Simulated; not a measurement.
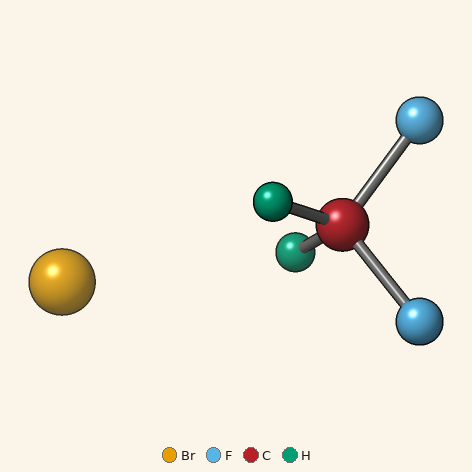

The picture shows the input geometry.

The calculation was set up as follows.

```yaml
crystal:
  periodic: [false, false, false]
  atoms:
    - {symbol: Br, position_ang: [0.119704, -0.005944, -3.026438]}
    - {symbol: F, position_ang: [0.279229, 1.095877, 1.277968]}
    - {symbol: C, position_ang: [-0.047025, 0.001375, 0.527692]}
    - {symbol: F, position_ang: [0.252446, -1.098528, 1.281231]}
    - {symbol: H, position_ang: [-1.123770, 0.014248, 0.346547]}
    - {symbol: H, position_ang: [0.519315, -0.006927, -0.407000]}
basis:
  gaussian: {orbitals: def2-SVPD}
total_charge: -1
hamiltonian: {xc: {name: B3LYP}, dispersion: d4}
md: {n_steps: 30, timestep: 0.75, temperature: 1500, ensemble: nve, seed: 232, initial_velocities: maxwell_boltzmann}
```

It was started with:

```sh
dft run in.yaml --threads 4 --pin off --events-out ev --progress --plain --max-ram 9574MiB
```

What the program printed (its end):

```
mean field -76539.84512241 eV, -2812.7874276782 hartree, gradient 9.6e-6 eV, S^2 0.000000; 0 other end points of the search recorded, 0 dependent functions left out
the calculation of the forces begins
reference -76539.84536551 eV, -2812.7874366120 hartree; 31, 31 occupied and 92, 92 virtual orbitals, 1271 factors
md step    28: t =    21.00 fs  T =   744.0 K  F+E_penalty+E_count = -76539.95911949 eV  E_kin = 0.384684 eV  conserved = -76539.57443544 eV  (29 SCF iters, 3 dispersion substeps)
these checks for a lower state are left out or cut short: starts, cluster_reference, orbital_swaps, neighbouring_geometries, increment
1271 factors; integrals over basis functions are off by at most 1.5e-4 eV
mean field -76539.91209751 eV, -2812.7898889678 hartree, gradient 9.5e-6 eV, S^2 0.000000; 0 other end points of the search recorded, 0 dependent functions left out
the calculation of the forces begins
reference -76539.91234055 eV, -2812.7898978991 hartree; 31, 31 occupied and 92, 92 virtual orbitals, 1271 factors
md step    29: t =    21.75 fs  T =   869.0 K  F+E_penalty+E_count = -76540.02624326 eV  E_kin = 0.449298 eV  conserved = -76539.57694478 eV  (30 SCF iters, 3 dispersion substeps)
these checks for a lower state are left out or cut short: starts, cluster_reference, orbital_swaps, neighbouring_geometries, increment
1271 factors; integrals over basis functions are off by at most 1.8e-4 eV
mean field -76539.94705895 eV, -2812.7911737768 hartree, gradient 9.5e-6 eV, S^2 0.000000; 0 other end points of the search recorded, 0 dependent functions left out
the calculation of the forces begins
reference -76539.94730210 eV, -2812.7911827125 hartree; 31, 31 occupied and 92, 92 virtual orbitals, 1271 factors
1271 factors; integrals over basis functions are off by at most 1.8e-4 eV
mean field -76539.94705895 eV, -2812.7911737768 hartree, gradient 9.5e-6 eV, S^2 0.000000; 1 other end points of the search recorded, 0 dependent functions left out
the calculation of the forces begins
reference -76539.94730210 eV, -2812.7911827125 hartree; 31, 31 occupied and 92, 92 virtual orbitals, 1271 factors
md step    30: t =    22.50 fs  T =   935.5 K  F+E_penalty+E_count = -76540.06142201 eV  E_kin = 0.483692 eV  conserved = -76539.57772959 eV  (26 SCF iters, 3 dispersion substeps)
Total energy: -76540.06166516 eV, -2812.7953854775 hartree
Atom 0 at     0.119331    -0.021178    -3.006805 Å, force     0.005904    -0.005712    -0.041526 eV/Å
Atom 1 at     0.278189     1.152771     1.378038 Å, force    -0.301169    -1.713799    -1.571566 eV/Å
Atom 2 at    -0.021289     0.025283     0.453974 Å, force    -1.233877     1.122324     2.563878 eV/Å
Atom 3 at     0.240003    -1.111108     1.146954 Å, force     1.289442    -0.357143     0.055752 eV/Å
Atom 4 at    -1.103467    -0.058455     0.402607 Å, force    -0.428799     0.981913    -0.597739 eV/Å
Atom 5 at     0.476068     0.153257    -0.496263 Å, force     0.668498    -0.027583    -0.408799 eV/Å
Dipole moment:    -0.140119    -0.073409     0.906482 e Å
```

Self-consistency was reached.

Time and hardware: the calculation behind this (6 atoms in its input) took 24 s (wall time) on 4 threads of AMD EPYC 9R45. The host was shared, so the time is rough. The program was a development build.
